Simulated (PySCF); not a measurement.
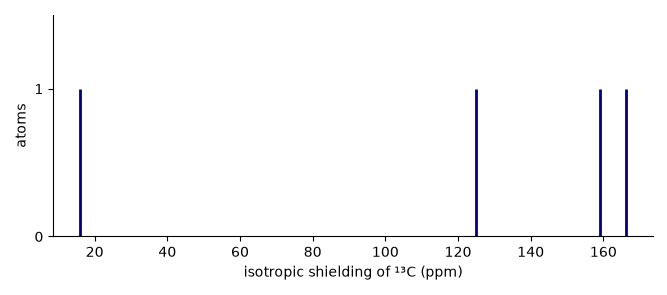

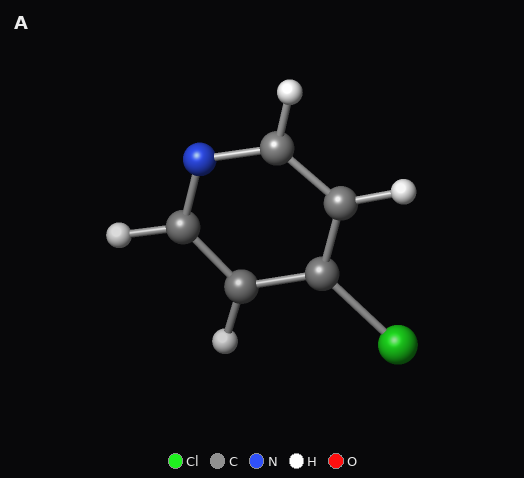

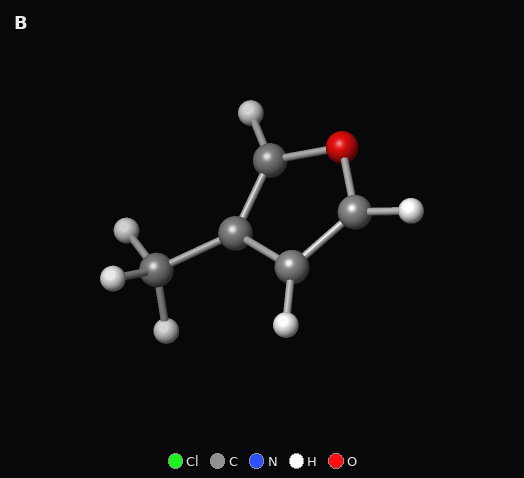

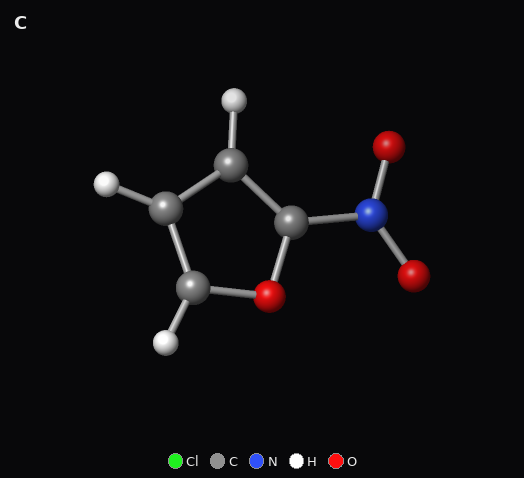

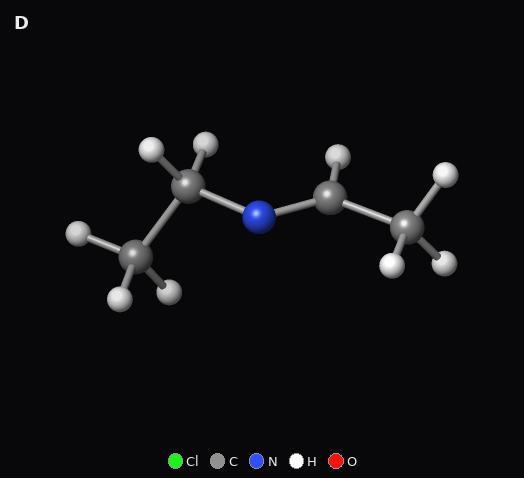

The sticks are computed shieldings of one of the molecules, for one fixed geometry (PBE0-D3(BJ)/def2-SVP) without averaging over rotations. Low shielding means a high chemical shift. Method: GIAO PBE0/pcSseg-1 NMR shielding, non-relativistic, IEF-PCM acetone (PySCF 2.14.0).

Which molecule gives this pattern?

D, `C/C=N/CC`. Its 4 C atoms give lines at 16.1, 124.9, 159.1, 166.1 ppm.

Timing: 4 timed runs behind this (PBE0/pcSseg-1 NMR shielding; inputs of 11 to 14 atoms) needed 9.5 to 14 s of wall time each, on one thread of Arm Neoverse V1 or Arm Neoverse V2 (where recorded). Some hosts were shared, so the times are rough.
